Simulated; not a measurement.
**BN$_{2}$H$_{5}$: nudged elastic band (part 2 of 2)**

Continued. System: BN$_{2}$H$_{5}$. Method: RKS PBE-D4/def2-SVP. It belongs to a series of runs on one base structure; here: band between the two ends.

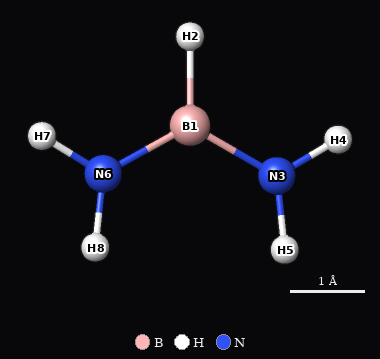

Figure 1. The starting structure (ball-and-stick view, seen at a tilt; atoms are numbered from 1 in the order of the input).

## The last band as extended XYZ, continued
```
8
Properties=species:S:1:pos:R:3:forces:R:3 image=3 energy=-3728.51283
B    -0.0548   -0.5764    0.1845    0.6188   0.9963   0.4539
H     0.7972   -0.1903    1.2658   -1.4733  -1.2924   0.5132
N     1.3204   -0.0131   -0.0112    0.3397   0.2585  -0.6947
H     2.0667   -0.6998    0.1128    0.2224   0.2432   0.1415
H     1.5687    0.8170   -0.5796    0.2784   0.0250  -0.6833
N    -1.0299    0.0365   -0.6331    0.0275  -0.0085   0.1382
H    -2.0274   -0.1694   -0.6639    0.0207   0.0122   0.2558
H    -0.7640    0.7956   -1.2799   -0.0342  -0.2343  -0.1246
8
Properties=species:S:1:pos:R:3:forces:R:3 image=4 energy=-3728.58066
B    -0.1924   -0.7527    0.1411   -0.2116  -0.3265  -0.1280
H     1.1260    0.1288    1.1388    0.4836   0.3999  -0.1984
N     1.2557   -0.0724    0.1142   -0.1076  -0.0723   0.2320
H     2.0104   -0.7724    0.0916   -0.0735  -0.0774  -0.0399
H     1.5245    0.7675   -0.5089   -0.0858   0.0057   0.2243
N    -1.0432    0.0425   -0.6384   -0.0103   0.0009  -0.0441
H    -2.0446   -0.1478   -0.6622   -0.0083  -0.0081  -0.0818
H    -0.7596    0.8064   -1.2808    0.0135   0.0778   0.0360
8
Properties=species:S:1:pos:R:3:forces:R:3 image=5 energy=-3728.62452
B    -0.3440   -0.7375    0.2215    0.3473   0.1404   0.0120
H     1.5067    0.1472    1.1664   -0.0970  -0.0545  -0.0427
N     1.2823   -0.0342    0.1732   -0.3284  -0.0981  -0.0413
H     1.8729   -0.8462   -0.0757   -0.0822   0.0119   0.0222
H     1.6422    0.7996   -0.3855   -0.2205  -0.0625  -0.0232
N    -1.1293    0.0310   -0.6634    0.1538   0.0343   0.0052
H    -2.1161   -0.2026   -0.8106    0.1758  -0.0356   0.1008
H    -0.8379    0.8426   -1.2306    0.0511   0.0641  -0.0330
8
Properties=species:S:1:pos:R:3:forces:R:3 image=6 energy=-3728.17174
B    -0.6338   -0.8464    0.2328    0.1781   0.0359   0.0368
H     1.5656    0.1950    1.1911    0.2542   0.0596   0.1763
N     1.5810    0.0342    0.1885   -1.3823  -0.1975  -0.2807
H     1.9519   -0.8729   -0.0780    0.3039  -0.0812   0.0192
H     1.8371    0.8233   -0.3997    0.3901   0.1546   0.0007
N    -1.2789    0.0150   -0.6702    0.1323   0.0252  -0.0084
H    -2.2759   -0.1345   -0.8658    0.1085  -0.0414   0.0758
H    -0.8700    0.7864   -1.2033    0.0152   0.0449  -0.0198
8
Properties=species:S:1:pos:R:3:forces:R:3 image=7 energy=-3728.06335
B    -0.7076   -0.8315    0.2454   -0.0040   0.0004   0.0038
H     1.4918    0.1777    1.1101    0.0053  -0.0046  -0.0053
N     2.0691    0.0685    0.2640   -0.0133   0.0017  -0.0057
H     1.8307   -0.8704   -0.0864    0.0007   0.0029   0.0082
H     1.7137    0.7420   -0.4269    0.0038  -0.0017   0.0045
N    -1.3227    0.0264   -0.6587    0.0171   0.0012  -0.0215
H    -2.3237   -0.0891   -0.8586   -0.0043  -0.0038   0.0114
H    -0.8744    0.7763   -1.1936   -0.0052   0.0039   0.0045
8
Properties=species:S:1:pos:R:3:forces:R:3 image=8 energy=-3728.09986
B    -0.7791   -0.3323    0.6048    0.0015   0.0006   0.0039
H     1.3116   -0.2876    0.9889    0.0003  -0.0012  -0.0018
N     2.0133   -0.0217    0.2680    0.0010   0.0014  -0.0005
H     1.8722   -0.6641   -0.5230   -0.0014   0.0005   0.0005
H     1.7563    0.9210   -0.0534   -0.0006  -0.0011   0.0021
N    -1.2770    0.0343   -0.6396   -0.0016   0.0008  -0.0027
H    -2.2913    0.0149   -0.7997    0.0004  -0.0002   0.0004
H    -0.7292    0.3356   -1.4506    0.0006  -0.0008  -0.0020
```

This output came from the following input.

## Input file
```yaml
crystal:
  periodic: [false, false, false]
  atoms:
    - { symbol: B, position_ang: [0.165008, -0.276647, 0.18398] }
    - { symbol: H, position_ang: [-0.012159, -0.981683, 1.165298] }
    - { symbol: "N", position_ang: [1.494285, 0.09881, -0.142941] }
    - { symbol: H, position_ang: [2.289784, -0.200768, 0.414707] }
    - { symbol: H, position_ang: [1.753628, 0.683151, -0.937444] }
    - { symbol: "N", position_ang: [-0.968813, 0.124355, -0.569983] }
    - { symbol: H, position_ang: [-1.911403, -0.157949, -0.314593] }
    - { symbol: H, position_ang: [-0.93343, 0.710731, -1.403623] }
basis:
  gaussian: { orbitals: def2-SVP }
hamiltonian:
  xc: pbe
  dispersion: d4
neb:
  order_check: false
  images: 7
  f_tol: 0.03
  max_iterations: 60
  final_atoms:
    - { symbol: B, position_ang: [-0.77913785, -0.33231533, 0.60477355] }
    - { symbol: H, position_ang: [1.3116171, -0.28760415, 0.98886952] }
    - { symbol: "N", position_ang: [2.01334551, -0.02173404, 0.26801033] }
    - { symbol: H, position_ang: [1.87219738, -0.66414255, -0.5229511] }
    - { symbol: H, position_ang: [1.75630281, 0.92104537, -0.05339557] }
    - { symbol: "N", position_ang: [-1.27700529, 0.03431411, -0.63964644] }
    - { symbol: H, position_ang: [-2.29126702, 0.01488403, -0.79969648] }
    - { symbol: H, position_ang: [-0.72915264, 0.33555255, -1.45056281] }
  initial_path:
    images:
      - { positions_ang: [[0.165008, -0.276647, 0.18398], [-0.012159, -0.981683, 1.165298], [1.494285, 0.09881, -0.142941], [2.289784, -0.200768, 0.414707], [1.753628, 0.683151, -0.937444], [-0.968813, 0.124355, -0.569983], [-1.911403, -0.157949, -0.314593], [-0.93343, 0.710731, -1.403623]] }
      - { positions_ang: [[0.1247266, -0.20420046, 0.13899322], [0.16838531, -0.73582561, 1.17428901], [1.55697358, 0.05933707, -0.066214], [2.25914156, -0.40056198, 0.29067977], [1.87279163, 0.72091262, -0.73721153], [-1.06435514, 0.10812333, -0.61432792], [-1.94664847, -0.29990378, -0.39200585], [-1.09411508, 0.75211881, -1.39880171]] }
      - { positions_ang: [[0.0844452, -0.13175392, 0.09400645], [0.34892961, -0.48996822, 1.18328002], [1.61966217, 0.01986414, 0.010513], [2.22849912, -0.60035596, 0.16665255], [1.99195527, 0.75867424, -0.53697906], [-1.15989728, 0.09189165, -0.65867283], [-1.98189394, -0.44185855, -0.46941869], [-1.25480016, 0.79350662, -1.39398043]] }
      - { positions_ang: [[0.0441638, -0.05930738, 0.04901967], [0.52947392, -0.24411083, 1.19227103], [1.68235075, -0.0196088, 0.08723999], [2.19785668, -0.80014994, 0.04262532], [2.1111189, 0.79643586, -0.33674659], [-1.25543942, 0.07565998, -0.70301775], [-2.0171394, -0.58381333, -0.54683154], [-1.41548524, 0.83489444, -1.38915914]] }
      - { positions_ang: [[0.0038824, 0.01313916, 0.00403289], [0.71001823, 0.00174656, 1.20126204], [1.74503933, -0.05908173, 0.16396699], [2.16721424, -0.99994392, -0.0814019], [2.23028254, 0.83419748, -0.13651412], [-1.35098155, 0.0594283, -0.74736266], [-2.05238487, -0.72576811, -0.62424439], [-1.57617031, 0.87628225, -1.38433785]] }
      - { positions_ang: [[-0.19187266, -0.07322446, 0.15421805], [0.86041795, -0.07059111, 1.14816391], [1.81211588, -0.04974481, 0.18997783], [2.09346003, -0.91599358, -0.1917892], [2.11178761, 0.85590945, -0.11573448], [-1.33248749, 0.05314976, -0.72043361], [-2.11210541, -0.54060507, -0.66810741], [-1.3644159, 0.74109982, -1.40089409]] }
      - { positions_ang: [[-0.38762772, -0.15958809, 0.30440322], [1.01081766, -0.14292879, 1.09506578], [1.87919242, -0.04040788, 0.21598866], [2.01970581, -0.83204323, -0.3021765], [1.99329267, 0.87762143, -0.09495484], [-1.31399342, 0.04687121, -0.69350455], [-2.17182595, -0.35544204, -0.71197043], [-1.15266148, 0.6059174, -1.41745033]] }
      - { positions_ang: [[-0.58338279, -0.24595171, 0.45458838], [1.16121738, -0.21526647, 1.04196765], [1.94626897, -0.03107096, 0.2419995], [1.94595159, -0.74809289, -0.4125638], [1.87479774, 0.8993334, -0.07417521], [-1.29549936, 0.04059266, -0.66657549], [-2.23154648, -0.17027901, -0.75583346], [-0.94090706, 0.47073497, -1.43400657]] }
      - { positions_ang: [[-0.77913785, -0.33231533, 0.60477355], [1.3116171, -0.28760415, 0.98886952], [2.01334551, -0.02173404, 0.26801033], [1.87219738, -0.66414255, -0.5229511], [1.75630281, 0.92104537, -0.05339557], [-1.27700529, 0.03431411, -0.63964644], [-2.29126702, 0.01488403, -0.79969648], [-0.72915264, 0.33555255, -1.45056281]] }
```

Launched with:
```bash
dft run input.yaml --threads 2 --pin off --max-ram 3072MiB --backend cpu --events-out ev --progress --plain --runs-dir out
```

## Key numbers

```csv
quantity,value
outcome,converged
"highest image above the start",4.281 eV
"highest image above the end",0.036 eV
hardware,"2 threads of Arm Neoverse V1, 24 GiB of memory available, shared host"
wall time,3.9 min (CPU time 7.3 min)
peak memory,0.13 GiB
```

## Notes

Whether the highest image is a saddle point, and of what order, was not checked.
